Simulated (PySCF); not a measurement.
# C3H12B2OSi: what the fields show

Input file:

```
{"job": {"kind": "uv", "xc": "CAM-B3LYP", "basis": "def2-SVPD", "nstates": 8, "ntriplets": 3}, "charge": 0, "multiplicity": 1}
B     -2.115599     1.330802    -0.020386
B     -2.257562    -0.257865     0.298833
C     -1.232723    -1.062040     1.173601
Si     0.127006    -1.820819     0.069295
C      1.101312    -0.435551    -0.810733
O      1.494766     0.466916     0.205656
C      2.219695     1.564497    -0.277388
H     -1.553897     1.740823    -0.967747
H     -2.604149     2.166394     0.645687
H     -3.150220    -0.892864    -0.142202
H     -0.712042    -0.442170     1.903830
H     -1.694334    -1.891556     1.709732
H     -0.413385    -2.715991    -0.967683
H      1.061740    -2.581291     0.911561
H      0.492660     0.086261    -1.561873
H      1.987849    -0.823049    -1.332983
H      3.144273     1.241035    -0.774212
H      1.625579     2.149265    -0.991948
H      2.469229     2.186453     0.580719
```

Launched as:

```sh
OMP_NUM_THREADS=1 python probes_run.py task.json out
```

Geometry: GFN2-xTB.

These are results of PySCF 2.14.0, CAM-B3LYP/def2-SVPD, SCF density, gas phase, not measurements.

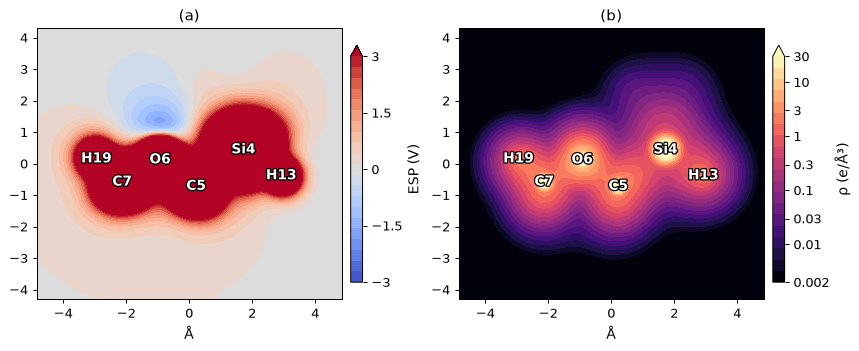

Figure 1. (a) electrostatic potential; (b) total electron density on the plane of atoms Si4, C5 and O6.

Interpret the plot.

The section cuts through Si, C, O and H sites. C–O (1.40 Å): ρ at the midpoint is about 2.1 e/Å³, with its minimum of 1.8 e/Å³ about 0.5 Å from C. C–Si (1.91 Å): the density is about 0.95 e/Å³ at the midpoint. C–H (1.09 Å): ρ is about 2 e/Å³ halfway. Si–H (1.47 Å): ρ at the midpoint is about 0.78 e/Å³. In this plane, outside the dense part of the molecule, the potential is most negative (−1.7 V) near O6.

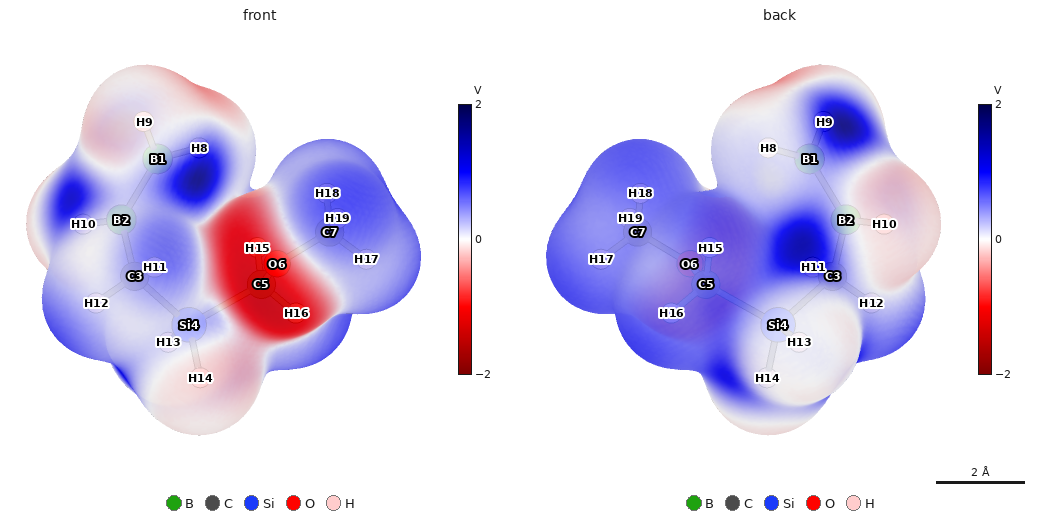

Figure 2. The molecular electrostatic potential painted on the density surface at 0.002 e/bohr³, seen from the front and from behind; the colour scale runs from red (negative) to blue (positive).

Describe the electrostatic potential map.

The most negative region (about −1.2 V) lies over O6, the most positive (about +1.5 V) over B1. O6 is a likely acceptor of a hydrogen bond.

What dipole moment does the calculation give?

Its dipole moment is 1.04 D.

The TDDFT CAM-B3LYP/def2-SVPD run behind this (19 atoms in its input) took 2 min (wall time) on one thread of Arm Neoverse N1, with a peak memory of 1.1 GiB. The host was shared with other jobs, which can slow a run.
